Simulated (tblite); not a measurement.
# Geometry relaxation, with input and output: C₄H₁₀AsOSi (part 3 of 4)

Continued. System: C₄H₁₀AsOSi, multiplicity 2. Method: GFN2-xTB geometry optimisation, gas phase (tblite 0.8.0). It belongs to a series of runs on one base structure; here: H removed from sp3 C.

Geometry of the input (Å):
```
C  3.6503  0.2280  0.9137
As 2.0920  -0.9253  0.5938
Si 0.3151  0.1635  -0.3273
C  -1.2237  -0.9024  -0.3666
C  -2.1955  -0.0342  0.3493
C  -1.5497  1.0155  1.1386
O  -0.3386  1.4131  0.6296
H  4.5819  -0.1810  0.5160
H  3.4624  1.2006  0.4176
H  2.5561  -2.1520  -0.2710
H  0.5857  0.7308  -1.6558
H  -1.5202  -1.0556  -1.4181
H  -1.0624  -1.8961  0.0997
H  -2.7811  -0.6850  1.0329
H  -2.9190  0.3908  -0.3737
H  -2.2115  1.9206  1.1273
H  -1.4488  0.7808  2.2335
```

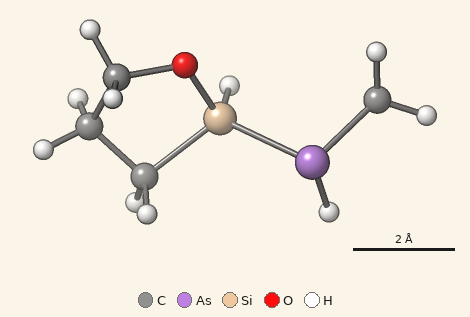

Figure 1. The geometry at step 91 of the log (ball-and-stick view, seen at a tilt).

### Trajectory as extended XYZ, continued
```
17
Properties=species:S:1:pos:R:3:forces:R:3 step=72 energy=-593.04567
C     3.5743    0.2781    0.3716    0.0030   0.0010  -0.0060
As    2.1785   -0.8759    0.8056    0.0000  -0.0190  -0.0060
Si    0.3531    0.1081   -0.2643    0.0180   0.0210   0.0210
C    -1.2032   -0.9951   -0.2463   -0.0460  -0.0190   0.0280
C    -2.2495    0.0278    0.1742   -0.0330   0.0060  -0.0100
C    -1.5803    0.9516    1.1879   -0.0200   0.0060  -0.0080
O    -0.2536    1.2032    0.7931   -0.0190  -0.0330   0.0170
H     4.5366   -0.1139    0.0739   -0.0150  -0.0010  -0.0180
H     3.6368    1.2179    0.9038   -0.0180   0.0060  -0.0020
H     2.4519   -1.8900   -0.2720   -0.0030   0.0130   0.0050
H     0.4881    0.7748   -1.5730    0.0310   0.0010  -0.0050
H    -1.4706   -1.4740   -1.1840    0.0230   0.0160  -0.0050
H    -1.1220   -1.7738    0.5135    0.0270  -0.0410   0.0070
H    -3.1436   -0.4295    0.6024    0.0260   0.0150  -0.0090
H    -2.5455    0.6144   -0.6975    0.0100   0.0140   0.0210
H    -2.0993    1.9104    1.2731    0.0090  -0.0030  -0.0100
H    -1.5588    0.4780    2.1776    0.0070   0.0170  -0.0220
17
Properties=species:S:1:pos:R:3:forces:R:3 step=74 energy=-593.04658
C     3.5735    0.2802    0.3642   -0.0010  -0.0240  -0.0130
As    2.1821   -0.8784    0.8023    0.0330  -0.0330  -0.0020
Si    0.3538    0.1037   -0.2539    0.0000   0.0090   0.0110
C    -1.2032   -0.9997   -0.2376   -0.0120  -0.0060   0.0020
C    -2.2480    0.0301    0.1684   -0.0060   0.0090   0.0020
C    -1.5837    0.9504    1.1889   -0.0100   0.0050  -0.0020
O    -0.2486    1.1873    0.8158   -0.0130  -0.0040   0.0050
H     4.5355   -0.1138    0.0664   -0.0200   0.0190  -0.0110
H     3.6332    1.2206    0.8944   -0.0030   0.0190   0.0050
H     2.4560   -1.8843   -0.2824   -0.0080   0.0030   0.0090
H     0.4815    0.7820   -1.5583    0.0310  -0.0120  -0.0050
H    -1.4598   -1.4815   -1.1763   -0.0060   0.0100  -0.0180
H    -1.1294   -1.7770    0.5245    0.0270  -0.0220   0.0140
H    -3.1504   -0.4182    0.5858    0.0060  -0.0090   0.0120
H    -2.5300    0.6166   -0.7068    0.0100   0.0320  -0.0040
H    -2.0919    1.9153    1.2657   -0.0110  -0.0030  -0.0120
H    -1.5777    0.4787    2.1786   -0.0160   0.0070   0.0080
17
Properties=species:S:1:pos:R:3:forces:R:3 step=77 energy=-593.04725
C     3.5760    0.2790    0.3598   -0.0070   0.0180  -0.0050
As    2.1895   -0.8842    0.7986   -0.0100   0.0000   0.0160
Si    0.3545    0.1019   -0.2467    0.0010  -0.0250   0.0070
C    -1.2043   -1.0021   -0.2332    0.0290   0.0070  -0.0110
C    -2.2482    0.0318    0.1660    0.0140  -0.0060   0.0050
C    -1.5880    0.9503    1.1905   -0.0110  -0.0060   0.0020
O    -0.2474    1.1749    0.8328    0.0190   0.0240  -0.0040
H     4.5402   -0.1115    0.0665   -0.0040   0.0160  -0.0150
H     3.6289    1.2246    0.8835   -0.0030  -0.0160  -0.0060
H     2.4586   -1.8831   -0.2905    0.0020  -0.0200  -0.0140
H     0.4807    0.7842   -1.5512    0.0240  -0.0200   0.0200
H    -1.4570   -1.4832   -1.1736   -0.0100   0.0060  -0.0020
H    -1.1300   -1.7799    0.5301    0.0010   0.0140  -0.0130
H    -3.1535   -0.4141    0.5782   -0.0140  -0.0080   0.0090
H    -2.5212    0.6215   -0.7102    0.0050   0.0080  -0.0040
H    -2.0902    1.9189    1.2574   -0.0140   0.0060  -0.0080
H    -1.5956    0.4829    2.1816   -0.0220   0.0010   0.0240
17
Properties=species:S:1:pos:R:3:forces:R:3 step=79 energy=-593.04785
C     3.5725    0.2767    0.3594   -0.0130   0.0430  -0.0070
As    2.1906   -0.8905    0.8001   -0.0210  -0.0010   0.0060
Si    0.3565    0.0998   -0.2429    0.0170  -0.0090   0.0180
C    -1.2016   -1.0028   -0.2341   -0.0050   0.0130  -0.0140
C    -2.2462    0.0304    0.1684   -0.0090  -0.0130   0.0000
C    -1.5885    0.9525    1.1913   -0.0130  -0.0030   0.0030
O    -0.2454    1.1703    0.8394    0.0230   0.0220   0.0030
H     4.5380   -0.1096    0.0675    0.0170   0.0070  -0.0200
H     3.6195    1.2280    0.8735   -0.0050  -0.0300  -0.0020
H     2.4584   -1.8857   -0.2938    0.0040  -0.0170  -0.0040
H     0.4888    0.7857   -1.5453    0.0190  -0.0220   0.0240
H    -1.4559   -1.4762   -1.1782   -0.0030  -0.0030   0.0070
H    -1.1264   -1.7867    0.5238   -0.0130   0.0370  -0.0250
H    -3.1499   -0.4175    0.5840    0.0010   0.0030  -0.0130
H    -2.5223    0.6218   -0.7070    0.0100  -0.0290   0.0140
H    -2.0891    1.9231    1.2473   -0.0040  -0.0020  -0.0040
H    -1.6059    0.4929    2.1861   -0.0040   0.0030   0.0160
17
Properties=species:S:1:pos:R:3:forces:R:3 step=81 energy=-593.04858
C     3.5658    0.2783    0.3548   -0.0170  -0.0020  -0.0160
As    2.1914   -0.8967    0.8029    0.0190  -0.0110  -0.0090
Si    0.3596    0.0956   -0.2340    0.0100   0.0200   0.0260
C    -1.1986   -1.0044   -0.2334   -0.0400   0.0210  -0.0090
C    -2.2438    0.0294    0.1682   -0.0170   0.0030   0.0040
C    -1.5900    0.9533    1.1924    0.0100   0.0110   0.0070
O    -0.2424    1.1657    0.8495   -0.0120  -0.0110   0.0110
H     4.5308   -0.1051    0.0571    0.0160   0.0150  -0.0160
H     3.6111    1.2292    0.8677   -0.0010  -0.0030   0.0130
H     2.4582   -1.8870   -0.2982   -0.0020  -0.0060   0.0160
H     0.4994    0.7847   -1.5327    0.0150  -0.0150   0.0080
H    -1.4516   -1.4735   -1.1800    0.0010  -0.0060   0.0080
H    -1.1254   -1.7911    0.5214   -0.0220   0.0350  -0.0190
H    -3.1501   -0.4161    0.5827    0.0250   0.0040  -0.0330
H    -2.5159    0.6226   -0.7078    0.0050  -0.0490   0.0220
H    -2.0865    1.9269    1.2382   -0.0040  -0.0130  -0.0020
H    -1.6191    0.5004    2.1909    0.0140   0.0080  -0.0110
17
Properties=species:S:1:pos:R:3:forces:R:3 step=84 energy=-593.04999
C     3.5561    0.2862    0.3408    0.0160  -0.0390  -0.0070
As    2.2017   -0.9069    0.8070    0.0370   0.0060   0.0030
Si    0.3637    0.0876   -0.2101   -0.0080   0.0030   0.0010
C    -1.1986   -1.0065   -0.2261    0.0020   0.0020   0.0090
C    -2.2411    0.0338    0.1595    0.0160   0.0200   0.0010
C    -1.5962    0.9502    1.1959    0.0120   0.0130   0.0010
O    -0.2417    1.1537    0.8744   -0.0160  -0.0250   0.0150
H     4.5167   -0.0856    0.0124   -0.0060   0.0220  -0.0100
H     3.6114    1.2256    0.8733   -0.0080   0.0060   0.0090
H     2.4559   -1.8861   -0.3061    0.0010  -0.0070   0.0090
H     0.5154    0.7754   -1.5067    0.0090   0.0050  -0.0110
H    -1.4433   -1.4864   -1.1692   -0.0010   0.0150  -0.0030
H    -1.1322   -1.7847    0.5362   -0.0340  -0.0090   0.0140
H    -3.1615   -0.4001    0.5532    0.0210  -0.0100  -0.0200
H    -2.4837    0.6306   -0.7210   -0.0370  -0.0150  -0.0090
H    -2.0854    1.9272    1.2323   -0.0170   0.0050   0.0110
H    -1.6441    0.4981    2.1937    0.0110   0.0050  -0.0130
17
Properties=species:S:1:pos:R:3:forces:R:3 step=86 energy=-593.05048
C     3.5557    0.2872    0.3359    0.0340   0.0080   0.0000
As    2.2100   -0.9114    0.8073   -0.0060   0.0040   0.0070
Si    0.3648    0.0843   -0.2001    0.0080  -0.0160  -0.0060
C    -1.1992   -1.0075   -0.2212    0.0220  -0.0090   0.0080
C    -2.2395    0.0376    0.1548    0.0090   0.0000  -0.0100
C    -1.5994    0.9497    1.1976   -0.0120   0.0000  -0.0050
O    -0.2417    1.1444    0.8888    0.0150   0.0070   0.0080
H     4.5150   -0.0762   -0.0039    0.0040   0.0090  -0.0150
H     3.6125    1.2250    0.8726   -0.0140  -0.0140   0.0000
H     2.4563   -1.8861   -0.3113    0.0070  -0.0070   0.0060
H     0.5180    0.7734   -1.4970    0.0050   0.0040   0.0000
H    -1.4404   -1.4920   -1.1628   -0.0010   0.0200  -0.0050
H    -1.1389   -1.7816    0.5457   -0.0320  -0.0110   0.0140
H    -3.1653   -0.3931    0.5370    0.0010  -0.0150   0.0030
H    -2.4715    0.6339   -0.7281   -0.0340   0.0080  -0.0200
H    -2.0866    1.9278    1.2304   -0.0020   0.0130   0.0120
H    -1.6568    0.4968    2.1940   -0.0020  -0.0010   0.0020
17
Properties=species:S:1:pos:R:3:forces:R:3 step=88 energy=-593.05096
C     3.5545    0.2868    0.3330    0.0190   0.0260   0.0000
As    2.2156   -0.9163    0.8098   -0.0170  -0.0090  -0.0010
Si    0.3675    0.0809   -0.1916    0.0140  -0.0080   0.0020
C    -1.1974   -1.0084   -0.2184    0.0010  -0.0020   0.0030
C    -2.2369    0.0396    0.1522   -0.0180  -0.0100  -0.0140
C    -1.6014    0.9510    1.1985   -0.0180  -0.0100  -0.0130
O    -0.2405    1.1379    0.9000    0.0260   0.0200  -0.0060
H     4.5119   -0.0680   -0.0193    0.0160   0.0030  -0.0130
H     3.6075    1.2244    0.8705   -0.0020  -0.0130  -0.0010
H     2.4567   -1.8878   -0.3136    0.0060  -0.0030   0.0150
H     0.5256    0.7719   -1.4876   -0.0030   0.0000   0.0100
H    -1.4374   -1.4904   -1.1616    0.0070   0.0110  -0.0020
H    -1.1459   -1.7827    0.5492   -0.0190  -0.0050   0.0010
H    -3.1646   -0.3916    0.5285   -0.0090  -0.0150   0.0220
H    -2.4682    0.6339   -0.7327   -0.0090   0.0150  -0.0090
H    -2.0872    1.9304    1.2273    0.0190   0.0080   0.0030
H    -1.6665    0.5004    2.1953   -0.0120  -0.0080   0.0040
17
Properties=species:S:1:pos:R:3:forces:R:3 step=91 energy=-593.05134
C     3.5534    0.2866    0.3343   -0.0150  -0.0090  -0.0020
As    2.2145   -0.9176    0.8138    0.0180   0.0010   0.0040
Si    0.3699    0.0806   -0.1907   -0.0100   0.0000   0.0050
C    -1.1965   -1.0072   -0.2199   -0.0160   0.0070  -0.0010
C    -2.2379    0.0385    0.1528   -0.0090   0.0050   0.0030
C    -1.6009    0.9524    1.1971    0.0090   0.0000  -0.0020
O    -0.2399    1.1437    0.8948   -0.0160  -0.0080  -0.0070
H     4.5083   -0.0640   -0.0284    0.0110   0.0080  -0.0030
H     3.6038    1.2218    0.8747    0.0160   0.0080   0.0030
H     2.4564   -1.8907   -0.3074    0.0040  -0.0060   0.0070
H     0.5351    0.7686   -1.4870   -0.0070   0.0010   0.0070
H    -1.4361   -1.4833   -1.1661    0.0120  -0.0020  -0.0020
H    -1.1497   -1.7853    0.5445   -0.0040   0.0000  -0.0090
H    -3.1616   -0.3975    0.5346   -0.0010   0.0010   0.0120
H    -2.4763    0.6318   -0.7316   -0.0010   0.0030   0.0080
H    -2.0874    1.9315    1.2290    0.0150  -0.0010  -0.0080
H    -1.6621    0.5022    2.1950   -0.0070  -0.0080  -0.0150
17
Properties=species:S:1:pos:R:3:forces:R:3 step=93 energy=-593.05152
C     3.5533    0.2871    0.3328   -0.0020  -0.0040   0.0010
As    2.2169   -0.9190    0.8147    0.0120   0.0120   0.0090
Si    0.3703    0.0794   -0.1882   -0.0100  -0.0100   0.0030
C    -1.1978   -1.0065   -0.2192    0.0020  -0.0030  -0.0060
C    -2.2396    0.0391    0.1519    0.0120   0.0070   0.0110
C    -1.6016    0.9523    1.1961    0.0120   0.0080   0.0110
O    -0.2400    1.1438    0.8952   -0.0290  -0.0160   0.0000
H     4.5086   -0.0605   -0.0329    0.0000   0.0030  -0.0020
H     3.6051    1.2213    0.8755    0.0100   0.0030   0.0000
H     2.4575   -1.8924   -0.3056    0.0050  -0.0080   0.0000
H     0.5368    0.7677   -1.4842   -0.0050   0.0000   0.0040
H    -1.4336   -1.4822   -1.1662    0.0020  -0.0040  -0.0110
H    -1.1538   -1.7854    0.5443    0.0010   0.0020  -0.0050
H    -3.1621   -0.3984    0.5356   -0.0030   0.0140   0.0000
H    -2.4768    0.6328   -0.7323   -0.0120  -0.0020   0.0060
H    -2.0858    1.9323    1.2286    0.0050  -0.0020  -0.0060
H    -1.6643    0.5007    2.1934   -0.0020   0.0000  -0.0150
17
Properties=species:S:1:pos:R:3:forces:R:3 step=96 energy=-593.05171
C     3.5539    0.2879    0.3272    0.0170   0.0120   0.0030
As    2.2232   -0.9214    0.8144   -0.0070   0.0000   0.0010
Si    0.3709    0.0752   -0.1813    0.0080  -0.0050   0.0020
C    -1.1985   -1.0074   -0.2179    0.0010  -0.0050  -0.0070
C    -2.2391    0.0405    0.1503   -0.0030  -0.0040  -0.0010
C    -1.6033    0.9526    1.1967   -0.0050   0.0000   0.0000
O    -0.2392    1.1344    0.9068    0.0100  -0.0020   0.0030
H     4.5115   -0.0553   -0.0370   -0.0060  -0.0040  -0.0040
H     3.6035    1.2225    0.8698    0.0050   0.0010  -0.0020
H     2.4599   -1.8954   -0.3076    0.0050   0.0010   0.0070
H     0.5359    0.7698   -1.4744   -0.0030  -0.0040   0.0040
H    -1.4301   -1.4825   -1.1663   -0.0080  -0.0020  -0.0070
H    -1.1594   -1.7861    0.5459    0.0030  -0.0030  -0.0060
H    -3.1629   -0.3957    0.5320   -0.0070   0.0120  -0.0010
H    -2.4744    0.6342   -0.7343   -0.0070  -0.0010   0.0020
H    -2.0810    1.9358    1.2216   -0.0030   0.0000   0.0020
H    -1.6778    0.5029    2.1935    0.0010   0.0040   0.0050
17
Properties=species:S:1:pos:R:3:forces:R:3 step=98 energy=-593.05178
C     3.5551    0.2884    0.3261    0.0020  -0.0030   0.0010
As    2.2243   -0.9212    0.8143    0.0050  -0.0010   0.0000
Si    0.3713    0.0738   -0.1801    0.0010   0.0010  -0.0010
C    -1.1986   -1.0079   -0.2190   -0.0100   0.0030  -0.0010
C    -2.2391    0.0403    0.1504   -0.0080  -0.0020  -0.0060
C    -1.6035    0.9527    1.1971   -0.0020  -0.0050  -0.0070
O    -0.2385    1.1312    0.9099    0.0140  -0.0010   0.0050
H     4.5130   -0.0547   -0.0374   -0.0060  -0.0020  -0.0020
H     3.6025    1.2231    0.8681    0.0110   0.0090   0.0000
H     2.4608   -1.8966   -0.3067    0.0050   0.0040   0.0080
H     0.5355    0.7705   -1.4721   -0.0010  -0.0030   0.0000
H    -1.4303   -1.4820   -1.1682   -0.0060   0.0010   0.0030
H    -1.1598   -1.7868    0.5446    0.0010  -0.0060  -0.0100
H    -3.1633   -0.3947    0.5326   -0.0030   0.0030   0.0000
H    -2.4762    0.6339   -0.7338    0.0010   0.0000   0.0000
H    -2.0791    1.9370    1.2193   -0.0040  -0.0010   0.0020
H    -1.6813    0.5049    2.1943    0.0020   0.0030   0.0060
17
Properties=species:S:1:pos:R:3:forces:R:3 step=100 energy=-593.05186
C     3.5566    0.2891    0.3273   -0.0130  -0.0120  -0.0010
As    2.2249   -0.9203    0.8159    0.0130   0.0070   0.0050
Si    0.3717    0.0727   -0.1801   -0.0100  -0.0010  -0.0040
C    -1.1997   -1.0078   -0.2208   -0.0090   0.0050   0.0040
C    -2.2403    0.0400    0.1506    0.0010   0.0030  -0.0020
C    -1.6033    0.9525    1.1966    0.0030  -0.0040  -0.0020
O    -0.2381    1.1309    0.9089    0.0020  -0.0020   0.0070
H     4.5128   -0.0538   -0.0404   -0.0050  -0.0010   0.0000
H     3.6049    1.2237    0.8693    0.0120   0.0080   0.0000
H     2.4620   -1.8977   -0.3029    0.0060   0.0040   0.0040
H     0.5361    0.7693   -1.4718    0.0010   0.0000  -0.0060
H    -1.4313   -1.4811   -1.1705   -0.0060   0.0060   0.0070
H    -1.1602   -1.7878    0.5417   -0.0030  -0.0060  -0.0090
H    -3.1644   -0.3938    0.5347    0.0030  -0.0060  -0.0010
H    -2.4797    0.6338   -0.7328    0.0060   0.0010  -0.0040
H    -2.0787    1.9370    1.2197   -0.0040   0.0000  -0.0030
H    -1.6805    0.5053    2.1942    0.0030   0.0000   0.0040
17
Properties=species:S:1:pos:R:3:forces:R:3 step=103 energy=-593.05197
C     3.5561    0.2901    0.3289    0.0000   0.0130  -0.0010
As    2.2273   -0.9203    0.8202   -0.0100   0.0060   0.0040
Si    0.3717    0.0703   -0.1783   -0.0010   0.0000  -0.0020
C    -1.2016   -1.0077   -0.2213    0.0040  -0.0040   0.0000
C    -2.2412    0.0408    0.1498    0.0040   0.0020   0.0050
C    -1.6032    0.9522    1.1960    0.0000   0.0030   0.0100
O    -0.2377    1.1300    0.9096   -0.0060  -0.0040   0.0000
H     4.5082   -0.0510   -0.0501    0.0020  -0.0050  -0.0020
H     3.6103    1.2247    0.8712    0.0030  -0.0100  -0.0050
H     2.4647   -1.8981   -0.2983    0.0070   0.0060   0.0040
H     0.5382    0.7669   -1.4697    0.0020  -0.0020  -0.0060
H    -1.4321   -1.4800   -1.1716   -0.0090   0.0070  -0.0050
H    -1.1626   -1.7900    0.5388   -0.0100  -0.0010   0.0030
H    -3.1659   -0.3916    0.5341    0.0050  -0.0080  -0.0020
H    -2.4802    0.6346   -0.7338    0.0090   0.0020  -0.0010
H    -2.0792    1.9365    1.2204    0.0040   0.0000  -0.0060
H    -1.6799    0.5047    2.1936   -0.0040  -0.0040   0.0030
17
Properties=species:S:1:pos:R:3:forces:R:3 step=105 energy=-593.05208
C     3.5549    0.2919    0.3274    0.0130   0.0190   0.0000
As    2.2295   -0.9191    0.8237   -0.0220  -0.0010  -0.0030
Si    0.3714    0.0675   -0.1761    0.0120   0.0050   0.0000
C    -1.2030   -1.0085   -0.2216    0.0060  -0.0050  -0.0030
C    -2.2410    0.0416    0.1492   -0.0020  -0.0050   0.0050
C    -1.6034    0.9519    1.1967   -0.0020   0.0020   0.0040
O    -0.2368    1.1259    0.9140   -0.0010  -0.0030  -0.0080
H     4.5046   -0.0493   -0.0574    0.0050  -0.0070  -0.0050
H     3.6142    1.2253    0.8710   -0.0020  -0.0070  -0.0030
H     2.4678   -1.8977   -0.2943    0.0030   0.0060   0.0080
H     0.5399    0.7661   -1.4667   -0.0010  -0.0050   0.0000
H    -1.4339   -1.4783   -1.1729   -0.0060   0.0050  -0.0090
H    -1.1661   -1.7927    0.5364   -0.0100   0.0020   0.0060
H    -3.1662   -0.3904    0.5327    0.0020  -0.0050  -0.0030
H    -2.4784    0.6353   -0.7352    0.0100   0.0010   0.0100
H    -2.0776    1.9372    1.2180    0.0070  -0.0010   0.0010
H    -1.6829    0.5053    2.1945   -0.0110  -0.0010   0.0000
17
Properties=species:S:1:pos:R:3:forces:R:3 step=108 energy=-593.05223
C     3.5572    0.2951    0.3250    0.0040  -0.0140   0.0000
As    2.2308   -0.9142    0.8262    0.0000   0.0030  -0.0020
Si    0.3708    0.0647   -0.1760    0.0020  -0.0010   0.0000
C    -1.2054   -1.0095   -0.2236    0.0000   0.0010  -0.0010
C    -2.2419    0.0417    0.1495    0.0020  -0.0040   0.0000
C    -1.6037    0.9508    1.1979    0.0020  -0.0030  -0.0050
O    -0.2359    1.1196    0.9180   -0.0010   0.0010  -0.0040
H     4.5053   -0.0497   -0.0616   -0.0040  -0.0010  -0.0010
H     3.6209    1.2264    0.8706    0.0000   0.0140   0.0020
H     2.4727   -1.8964   -0.2868   -0.0020   0.0000   0.0010
H     0.5394    0.7645   -1.4659   -0.0030  -0.0040  -0.0010
H    -1.4392   -1.4755   -1.1764    0.0040   0.0020   0.0000
H    -1.1714   -1.7955    0.5329   -0.0030   0.0020  -0.0010
H    -3.1674   -0.3900    0.5325    0.0010  -0.0030  -0.0060
H    -2.4780    0.6364   -0.7346    0.0050   0.0020   0.0130
H    -2.0740    1.9378    1.2156    0.0020   0.0000   0.0080
H    -1.6873    0.5057    2.1962   -0.0090   0.0040  -0.0040
17
Properties=species:S:1:pos:R:3:forces:R:3 step=110 energy=-593.05227
C     3.5589    0.2955    0.3254   -0.0010  -0.0090  -0.0010
As    2.2316   -0.9133    0.8262    0.0080   0.0050   0.0040
Si    0.3707    0.0640   -0.1753   -0.0040  -0.0040  -0.0010
C    -1.2060   -1.0099   -0.2232    0.0000   0.0010   0.0000
C    -2.2421    0.0419    0.1490    0.0040   0.0010  -0.0010
C    -1.6042    0.9501    1.1981    0.0000  -0.0010   0.0020
O    -0.2361    1.1182    0.9192   -0.0030   0.0010   0.0010
H     4.5058   -0.0497   -0.0640   -0.0060   0.0010   0.0020
H     3.6235    1.2275    0.8702    0.0000   0.0040  -0.0020
H     2.4744   -1.8957   -0.2862   -0.0030  -0.0010  -0.0010
H     0.5380    0.7633   -1.4655   -0.0020  -0.0020  -0.0030
H    -1.4397   -1.4758   -1.1760    0.0050   0.0000   0.0020
H    -1.1736   -1.7952    0.5341    0.0000   0.0000  -0.0040
H    -3.1687   -0.3891    0.5299    0.0020  -0.0020  -0.0040
H    -2.4758    0.6379   -0.7346    0.0000   0.0030   0.0020
H    -2.0737    1.9376    1.2165    0.0010   0.0020   0.0030
H    -1.6901    0.5049    2.1960   -0.0010   0.0010   0.0010
```

Run time: the GFN2-xTB geometry optimisation behind this (17 atoms in its input) took 0.7 s of wall time on one thread of Arm Neoverse V2, with a peak memory of 0.18 GiB. The host was shared, so the time is rough.
